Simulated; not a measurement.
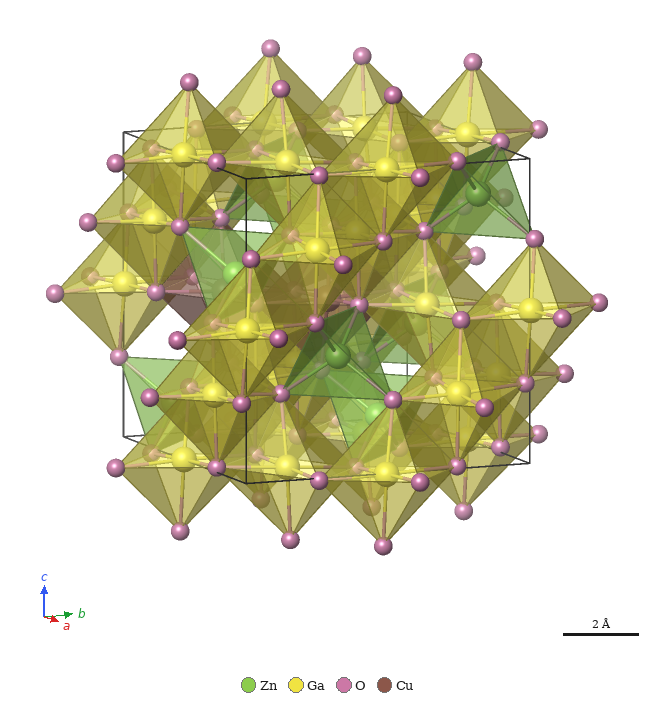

The structure as given in the input (polyhedral view of the cell of the calculation, seen slightly off an axis; polyhedra are completed across the faces of the cell).

## Geometry relaxation, with input and output: Zn₈Ga₁₄Cu₂O₃₂ (part 1 of 2)

Zn₈Ga₁₄Cu₂O₃₂ (defect cell, 56 atoms in the cell), computed with DFT, PBEsol, PAW, plane waves.

**The input**
```yaml
crystal:
  lattice:
    - [8.340016, 0.000000, 0.000000]
    - [0.000000, 8.340016, 0.000000]
    - [0.000000, 0.000000, 8.340016]
  atoms:
    - { symbol: Zn, position: [0.877902, 0.377253, 0.374628] }
    - { symbol: Zn, position: [0.375560, 0.872328, 0.372535] }
    - { symbol: Zn, position: [0.377281, 0.374207, 0.878511] }
    - { symbol: Zn, position: [0.127580, 0.122674, 0.124399] }
    - { symbol: Zn, position: [0.874739, 0.873019, 0.873439] }
    - { symbol: Zn, position: [0.625334, 0.625968, 0.124227] }
    - { symbol: Zn, position: [0.625947, 0.125319, 0.621593] }
    - { symbol: Zn, position: [0.125135, 0.625403, 0.625646] }
    - { symbol: Ga, position: [0.499225, 0.997460, 0.002418] }
    - { symbol: Ga, position: [0.756322, 0.250553, 0.999864] }
    - { symbol: Ga, position: [0.751307, 0.996213, 0.252557] }
    - { symbol: Ga, position: [0.995556, 0.497519, 0.997193] }
    - { symbol: Ga, position: [0.248487, 0.743969, 0.000584] }
    - { symbol: Ga, position: [0.002687, 0.003226, 0.502307] }
    - { symbol: Ga, position: [0.248209, 0.502374, 0.244934] }
    - { symbol: Ga, position: [0.499051, 0.252262, 0.246069] }
    - { symbol: Ga, position: [0.751052, 0.745364, 0.498671] }
    - { symbol: Ga, position: [0.248169, 0.001165, 0.746522] }
    - { symbol: Ga, position: [0.751651, 0.499524, 0.752837] }
    - { symbol: Ga, position: [0.999547, 0.748914, 0.245158] }
    - { symbol: Ga, position: [0.000076, 0.250105, 0.748875] }
    - { symbol: Ga, position: [0.503792, 0.748762, 0.752316] }
    - { symbol: O, position: [0.509022, 0.012134, 0.240011] }
    - { symbol: O, position: [0.739920, 0.235624, 0.238603] }
    - { symbol: O, position: [0.514944, 0.241304, 0.005435] }
    - { symbol: O, position: [0.741556, 0.008856, 0.013070] }
    - { symbol: O, position: [0.013137, 0.512920, 0.241718] }
    - { symbol: O, position: [0.242291, 0.736834, 0.237070] }
    - { symbol: O, position: [0.011327, 0.739184, 0.010172] }
    - { symbol: O, position: [0.241088, 0.509886, 0.007044] }
    - { symbol: O, position: [0.008519, 0.014439, 0.736042] }
    - { symbol: O, position: [0.240386, 0.238937, 0.738906] }
    - { symbol: O, position: [0.011356, 0.239202, 0.512897] }
    - { symbol: O, position: [0.241560, 0.010621, 0.511804] }
    - { symbol: O, position: [0.261805, 0.263614, 0.264384] }
    - { symbol: O, position: [0.487138, 0.486869, 0.261482] }
    - { symbol: O, position: [0.483395, 0.254831, 0.491952] }
    - { symbol: O, position: [0.261881, 0.486926, 0.488255] }
    - { symbol: O, position: [0.511354, 0.509446, 0.738949] }
    - { symbol: O, position: [0.742839, 0.740447, 0.739563] }
    - { symbol: O, position: [0.512175, 0.738529, 0.512397] }
    - { symbol: O, position: [0.738783, 0.512633, 0.511548] }
    - { symbol: O, position: [0.756062, 0.766651, 0.260069] }
    - { symbol: O, position: [0.986433, 0.990703, 0.261247] }
    - { symbol: O, position: [0.987523, 0.764185, 0.483506] }
    - { symbol: O, position: [0.761159, 0.985837, 0.490500] }
    - { symbol: O, position: [0.756752, 0.261632, 0.760759] }
    - { symbol: O, position: [0.989125, 0.488683, 0.760925] }
    - { symbol: O, position: [0.988780, 0.263123, 0.990494] }
    - { symbol: O, position: [0.762116, 0.487474, 0.985230] }
    - { symbol: O, position: [0.262056, 0.761813, 0.759442] }
    - { symbol: O, position: [0.488708, 0.988612, 0.766077] }
    - { symbol: O, position: [0.490332, 0.761492, 0.988520] }
    - { symbol: O, position: [0.259174, 0.986758, 0.985686] }
    - { symbol: Cu, position: [0.504523, 0.502377, 0.498235] }
    - { symbol: Cu, position: [0.248773, 0.249442, 0.499265] }
  symmetry: { detect: false }
kpoints:
  mp_grid: { grid: [1, 1, 1], shift: [0.25, 0.25, 0.25] }
hamiltonian:
  xc: pbesol
scf:
  occupations: { method: fermi_dirac, width: 0.01 }
relax:
  f_tol: 0.03
  max_steps: 80
  escape_saddle: false
  adjacent_minimum: "off"
output:
  forces: true
  eigenvalues: true
  populations: true
  write_density: true
  write_potential: true
  elf: true
  volumetric_format: npy
```

Command:
```bash
dft run in.yaml --threads 8 --pin off --max-ram 13300MiB --runs-dir r --events-out ev --progress --plain
```

**The program's output**
```
Pseudopotentials: kind: paw
Functional definition: PBEsol
  exchange = pbesol_x
  correlation = pbesol_c
Crystal: 56 atoms, lattice volume = 580.097 Å³
Basis set: ecut = 420 eV, 11363 PW (Γ), exchange–correlation on 120×120×120 points (8 copies of the dense FFT grid, shifted against one another)
Bands: 310, of which v1, the nominal top of the filled ones, is band 254 counted from 1 (253 counted from 0)
Symmetry: 1 space group operations
k-points: 1
Non-local potential: Zn, projectors of the file, l = 0: 2, l = 1: 2, l = 2: 3, l = 3: 1
Non-local potential: Ga, projectors of the file, l = 0: 2, l = 1: 2, l = 2: 3, l = 3: 1
Non-local potential: O, projectors of the file, l = 0: 2, l = 1: 2, l = 2: 1
Non-local potential: Cu, projectors of the file, l = 0: 3, l = 1: 2, l = 2: 3, l = 3: 1
PAW form: soft (Blöchl's): semilocal exchange-correlation on the pseudo side does not see the compensation charge
PAW frozen core: Zn, regenerated for the run's functional, and the local potential with it (the file was generated under x = pbe(κ = 0.804, μ = 0.2195149727645171), c = pbe(β = 0.06672455060314922))
PAW frozen core: Ga, regenerated for the run's functional, and the local potential with it (the file was generated under x = pbe(κ = 0.804, μ = 0.2195149727645171), c = pbe(β = 0.06672455060314922))
PAW frozen core: O, regenerated for the run's functional, and the local potential with it (the file was generated under x = pbe(κ = 0.804, μ = 0.2195149727645171), c = pbe(β = 0.06672455060314922))
PAW frozen core: Cu, regenerated for the run's functional, and the local potential with it (the file was generated under x = pbe(κ = 0.804, μ = 0.2195149727645171), c = pbe(β = 0.06672455060314922))
PAW one-centre angular grid: Zn, 590 points (default); XC on 64 Gauss nodes
PAW one-centre angular grid: Ga, 590 points (default); XC on 64 Gauss nodes
PAW one-centre angular grid: O, 110 points (default); XC on 64 Gauss nodes
PAW one-centre angular grid: Cu, 590 points (default); XC on 64 Gauss nodes
Initial density: superposition of atomic densities (neutral atoms: chi_scale 0, normalization atom), corrected by the library's trained network
Initial wavefunctions: pseudopotential atomic-orbital guess
Functional: x = pbesol(κ = 0.804, μ = 0.12345679012345678), c = pbesol(β = 0.046)
SCF iter   1: F=—  HF=-109790.179774 eV  |F-HF|=—  |Δ(HF+E_count)|=         —  Δρ=2.86e-2  dr2=4.43e0  ethr=1.77e-3  ⟨swp⟩=6.0  Hψ=1106  notcnv=0  defer=35
preconditioner: auto → LDOS  [insulator: Δε(μ)=0.084 eV  Ē_g=15.885 eV  σ=0.010 eV  W_gap=0.97  n_scr=178 (ndim 8)  ℏωp=34.2 eV  f_vac=0.028  D(μ)=5.88/eV (n_scr^D=26)  ε∞_Penn≈5.6  β→1.0]
SCF iter   2: F=—  HF=-109790.960107 eV  |F-HF|=—  |Δ(HF+E_count)|=   7.80e-1  Δρ=7.12e-2  dr2=3.06e1  ethr=8.72e-4  ⟨swp⟩=2.0  Hψ=615  notcnv=0  defer=50  recentre
SCF iter   3: F=—  HF=-109789.864244 eV  |F-HF|=—  |Δ(HF+E_count)|=    1.10e0  Δρ=5.86e-2  dr2=2.20e1  ethr=8.72e-4  ⟨swp⟩=2.0  Hψ=496  notcnv=0  defer=50
SCF iter   4: F=—  HF=-109790.945423 eV  |F-HF|=—  |Δ(HF+E_count)|=    1.08e0  Δρ=6.50e-2  dr2=2.75e1  ethr=8.72e-4  ⟨swp⟩=2.0  Hψ=520  notcnv=0  defer=50
SCF iter   5: F=—  HF=-109790.056082 eV  |F-HF|=—  |Δ(HF+E_count)|=   8.89e-1  Δρ=6.00e-2  dr2=2.29e1  ethr=8.72e-4  ⟨swp⟩=2.0  Hψ=359  notcnv=0  defer=50
SCF iter   6: F=—  HF=-109789.672386 eV  |F-HF|=—  |Δ(HF+E_count)|=   3.84e-1  Δρ=3.96e-2  dr2=9.79e0  ethr=8.72e-4  ⟨swp⟩=2.0  Hψ=262  notcnv=0  defer=50
SCF iter   7: F=—  HF=-109789.526794 eV  |F-HF|=—  |Δ(HF+E_count)|=   1.46e-1  Δρ=1.29e-2  dr2=8.44e-1  ethr=8.72e-4  ⟨swp⟩=1.0  Hψ=357  notcnv=0  defer=50
SCF iter   8: F=—  HF=-109789.503128 eV  |F-HF|=—  |Δ(HF+E_count)|=   2.37e-2  Δρ=6.04e-3  dr2=2.21e-1  ethr=1.66e-4  ⟨swp⟩=1.0  Hψ=260  notcnv=0  defer=50
SCF iter   9: F=—  HF=-109789.501594 eV  |F-HF|=—  |Δ(HF+E_count)|=   1.53e-3  Δρ=6.26e-3  dr2=2.08e-1  ethr=4.35e-5  ⟨swp⟩=1.0  Hψ=260  notcnv=0  defer=50
SCF iter  10: F=—  HF=-109789.500389 eV  |F-HF|=—  |Δ(HF+E_count)|=   1.20e-3  Δρ=1.14e-2  dr2=8.10e-1  ethr=4.09e-5  ⟨swp⟩=1.0  Hψ=260  notcnv=0  defer=50  recentre
SCF iter  11: F=—  HF=-109789.496562 eV  |F-HF|=—  |Δ(HF+E_count)|=   3.83e-3  Δρ=2.21e-3  dr2=2.80e-2  ethr=4.09e-5  ⟨swp⟩=1.0  Hψ=260  notcnv=0  defer=50
SCF iter  12: F=—  HF=-109789.496129 eV  |F-HF|=—  |Δ(HF+E_count)|=   4.32e-4  Δρ=1.53e-3  dr2=1.50e-2  ethr=5.51e-6  ⟨swp⟩=1.0  Hψ=260  notcnv=0  defer=50
SCF iter  13: F=—  HF=-109789.496581 eV  |F-HF|=—  |Δ(HF+E_count)|=   4.51e-4  Δρ=4.19e-3  dr2=1.13e-1  ethr=2.96e-6  ⟨swp⟩=1.0  Hψ=260  notcnv=0  defer=50
SCF iter  14: F=—  HF=-109789.496191 eV  |F-HF|=—  |Δ(HF+E_count)|=   3.89e-4  Δρ=1.80e-3  dr2=2.09e-2  ethr=2.96e-6  ⟨swp⟩=1.0  Hψ=260  notcnv=0  defer=50
SCF iter  15: F=—  HF=-109789.496087 eV  |F-HF|=—  |Δ(HF+E_count)|=   1.04e-4  Δρ=3.19e-4  dr2=6.49e-4  ethr=2.96e-6  ⟨swp⟩=1.0  Hψ=260  notcnv=0  defer=50
SCF iter  16: F=—  HF=-109789.496071 eV  |F-HF|=—  |Δ(HF+E_count)|=   1.57e-5  Δρ=1.85e-4  dr2=1.96e-4  ethr=1.28e-7  ⟨swp⟩=1.0  Hψ=260  notcnv=0  defer=50
SCF iter  17: F=—  HF=-109789.496066 eV  |F-HF|=—  |Δ(HF+E_count)|=   5.07e-6  Δρ=1.49e-4  dr2=1.34e-4  ethr=3.86e-8  ⟨swp⟩=1.0  Hψ=260  notcnv=0  defer=50
SCF iter  18: F=—  HF=-109789.496062 eV  |F-HF|=—  |Δ(HF+E_count)|=   4.28e-6  Δρ=1.40e-4  dr2=1.27e-4  ethr=2.64e-8  ⟨swp⟩=1.0  Hψ=260  notcnv=0  defer=50
SCF iter  19: F=—  HF=-109789.496060 eV  |F-HF|=—  |Δ(HF+E_count)|=   2.14e-6  Δρ=1.26e-4  dr2=1.05e-4  ethr=2.51e-8  ⟨swp⟩=1.0  Hψ=260  notcnv=0  defer=50
SCF iter  20: F=—  HF=-109789.496059 eV  |F-HF|=—  |Δ(HF+E_count)|=   1.25e-6  Δρ=1.32e-4  dr2=8.99e-5  ethr=2.06e-8  ⟨swp⟩=1.0  Hψ=260  notcnv=0  defer=50
relax step   1: F+E_penalty+E_count = -109789.49603050 eV  Δ(F+E_penalty+E_count) = +0.000e0 eV  max|allowed force component| = 1.064e0 eV/Å  Δτ_max = 0.0000 Å  (24 SCF iters, dr2 threshold 2.25e-5 eV, accepted)
Initial density: handed on by an earlier stage of this run
Initial wavefunctions: those handed on with the density
preconditioner: auto → LDOS  [insulator: Δε(μ)=0.065 eV  Ē_g=15.942 eV  σ=0.010 eV  W_gap=0.93  n_scr=178 (ndim 8)  ℏωp=34.2 eV  f_vac=0.024  D(μ)=14.15/eV (n_scr^D=80)  ε∞_Penn≈5.6  β→1.0]
relax step   2: F+E_penalty+E_count = -109789.87749886 eV  Δ(F+E_penalty+E_count) = -3.815e-1 eV  max|allowed force component| = 5.378e-1 eV/Å  Δτ_max = 0.0449 Å  (15 SCF iters, dr2 threshold 7.07e-5 eV, accepted)
preconditioner: auto → Resta (q_TF=auto, 2.669 Å⁻¹)  ε∞=5.6  [insulator: Δε(μ)=0.112 eV  Ē_g=15.938 eV  σ=0.010 eV  W_gap=0.99  n_scr=178 (ndim 8)  ℏωp=34.2 eV  f_vac=0.025  D(μ)=1.58/eV (n_scr^D=0)  ε∞_Penn≈5.6]
relax step   3: F+E_penalty+E_count = -109790.06008201 eV  Δ(F+E_penalty+E_count) = -1.826e-1 eV  max|allowed force component| = 1.019e-1 eV/Å  Δτ_max = 0.0522 Å  (17 SCF iters, dr2 threshold 1.81e-5 eV, accepted)
preconditioner: auto → LDOS  [insulator: Δε(μ)=0.049 eV  Ē_g=15.931 eV  σ=0.010 eV  W_gap=0.84  n_scr=178 (ndim 8)  ℏωp=34.2 eV  f_vac=0.025  D(μ)=29.18/eV (n_scr^D=256)  ε∞_Penn≈5.6  β→1.0]
relax step   4: F+E_penalty+E_count = -109790.06604397 eV  Δ(F+E_penalty+E_count) = -5.962e-3 eV  max|allowed force component| = 3.809e-2 eV/Å  Δτ_max = 0.0173 Å  (21 SCF iters, accepted)
preconditioner: auto → LDOS  [insulator: Δε(μ)=0.048 eV  Ē_g=15.930 eV  σ=0.010 eV  W_gap=0.83  n_scr=178 (ndim 8)  ℏωp=34.2 eV  f_vac=0.025  D(μ)=30.47/eV (n_scr^D=256)  ε∞_Penn≈5.6  β→1.0]
SCF iter   5: F=—  HF=-109790.066343 eV  |F-HF|=—  |Δ(HF+E_count)|=   1.03e-5  Δρ=1.55e-4  dr2=1.45e-4  ethr=2.70e-8  ⟨swp⟩=1.0  Hψ=260  notcnv=0  defer=50
SCF iter   6: F=—  HF=-109790.066354 eV  |F-HF|=—  |Δ(HF+E_count)|=   1.07e-5  Δρ=1.39e-4  dr2=1.12e-4  ethr=2.70e-8  ⟨swp⟩=1.0  Hψ=260  notcnv=0  defer=50
SCF iter   7: F=—  HF=-109790.066333 eV  |F-HF|=—  |Δ(HF+E_count)|=   2.09e-5  Δρ=8.75e-5  dr2=4.26e-5  ethr=2.21e-8  ⟨swp⟩=1.0  Hψ=260  notcnv=0  defer=50
SCF iter   8: F=—  HF=-109790.066557 eV  |F-HF|=—  |Δ(HF+E_count)|=   2.24e-4  Δρ=6.92e-5  dr2=2.44e-5  ethr=8.39e-9  ⟨swp⟩=1.0  Hψ=260  notcnv=0  defer=50
SCF iter   9: F=—  HF=-109790.066556 eV  |F-HF|=—  |Δ(HF+E_count)|=   9.74e-7  Δρ=7.90e-5  dr2=3.42e-5  ethr=4.80e-9  ⟨swp⟩=1.0  Hψ=260  notcnv=0  defer=50
SCF iter  10: F=—  HF=-109790.066556 eV  |F-HF|=—  |Δ(HF+E_count)|=   9.32e-8  Δρ=6.37e-5  dr2=1.86e-5  ethr=4.80e-9  ⟨swp⟩=1.0  Hψ=260  notcnv=0  defer=50
SCF iter  11: F=—  HF=-109790.066555 eV  |F-HF|=—  |Δ(HF+E_count)|=   7.12e-7  Δρ=4.09e-5  dr2=8.35e-6  ethr=3.65e-9  ⟨swp⟩=1.0  Hψ=260  notcnv=0  defer=50
SCF iter  12: F=—  HF=-109790.066555 eV  |F-HF|=—  |Δ(HF+E_count)|=   2.81e-7  Δρ=3.51e-5  dr2=6.03e-6  ethr=1.64e-9  ⟨swp⟩=1.0  Hψ=260  notcnv=0  defer=50
SCF iter  13: F=—  HF=-109790.066554 eV  |F-HF|=—  |Δ(HF+E_count)|=   3.07e-7  Δρ=3.08e-5  dr2=4.43e-6  ethr=1.19e-9  ⟨swp⟩=1.0  Hψ=260  notcnv=0  defer=50
SCF iter  14: F=—  HF=-109790.066554 eV  |F-HF|=—  |Δ(HF+E_count)|=   3.87e-7  Δρ=1.84e-5  dr2=1.31e-6  ethr=8.73e-10  ⟨swp⟩=1.0  Hψ=260  notcnv=0  defer=50
SCF iter  15: F=—  HF=-109790.066554 eV  |F-HF|=—  |Δ(HF+E_count)|=   7.04e-8  Δρ=1.60e-5  dr2=1.11e-6  ethr=2.58e-10  ⟨swp⟩=1.0  Hψ=260  notcnv=0  defer=50
SCF iter  16: F=—  HF=-109790.066554 eV  |F-HF|=—  |Δ(HF+E_count)|=   3.74e-8  Δρ=1.31e-5  dr2=9.02e-7  ethr=2.18e-10  ⟨swp⟩=1.0  Hψ=260  notcnv=0  defer=50
SCF iter  17: F=—  HF=-109790.066554 eV  |F-HF|=—  |Δ(HF+E_count)|=   1.50e-8  Δρ=9.01e-6  dr2=4.41e-7  ethr=1.78e-10  ⟨swp⟩=1.0  Hψ=260  notcnv=0  defer=50
SCF iter  18: F=—  HF=-109790.066554 eV  |F-HF|=—  |Δ(HF+E_count)|=   1.71e-8  Δρ=7.47e-6  dr2=3.10e-7  ethr=8.69e-11  ⟨swp⟩=2.0  Hψ=261  notcnv=0  defer=50
SCF iter  19: F=—  HF=-109790.066554 eV  |F-HF|=—  |Δ(HF+E_count)|=   3.21e-8  Δρ=5.24e-6  dr2=1.88e-7  ethr=6.11e-11  ⟨swp⟩=2.0  Hψ=303  notcnv=0  defer=50
SCF iter  20: F=—  HF=-109790.066554 eV  |F-HF|=—  |Δ(HF+E_count)|=   1.04e-8  Δρ=5.99e-6  dr2=2.08e-7  ethr=3.71e-11  ⟨swp⟩=2.0  Hψ=261  notcnv=0  defer=50
SCF iter  21: F=—  HF=-109790.066554 eV  |F-HF|=—  |Δ(HF+E_count)|=   2.79e-9  Δρ=8.12e-6  dr2=3.96e-7  ethr=3.71e-11  ⟨swp⟩=2.0  Hψ=290  notcnv=0  defer=50
SCF iter  22: F=-109790.066554 eV  HF=-109790.066554 eV  |F-HF|=5.98e-8  |Δ(HF+E_count)|=   1.29e-8  Δρ=3.04e-6  dr2=6.25e-8  ethr=1.97e-11  ⟨swp⟩=11.0  Hψ=2105  notcnv=0
SCF 5 converged in 22 iterations: F = -109790.066554 eV  dr2 = 6.25e-8
  greatest PAW one-centre occupation: 1.000 electrons in one spin orbital (limit 2), on the Cu atom at site 54 (counted from 0), in its partial waves of l = 0
relax step   5: F+E_penalty+E_count = -109790.06655388 eV  Δ(F+E_penalty+E_count) = -5.099e-4 eV  max|allowed force component| = 1.228e-2 eV/Å  Δτ_max = 0.0056 Å  (22 SCF iters, accepted)
```

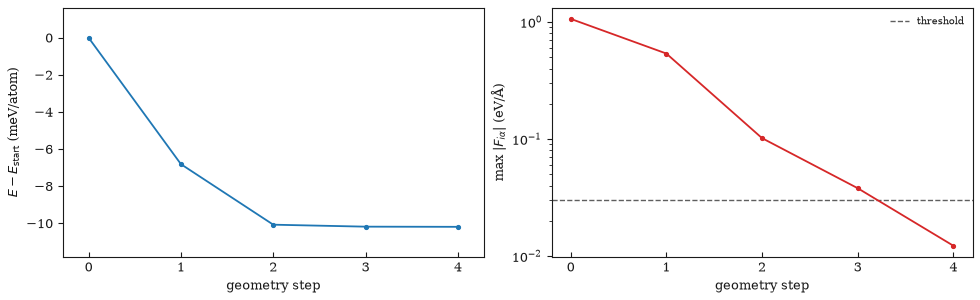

Progress of the relaxation, step by step (the first geometry is step 0 here and step 1 in the log).

Cost: a run of the PBEsol relaxation behind this (56 atoms in its input) needed 27 s on 8 threads of Intel Xeon 6975P-C. The host was shared, so the time is rough. The program was a development build.
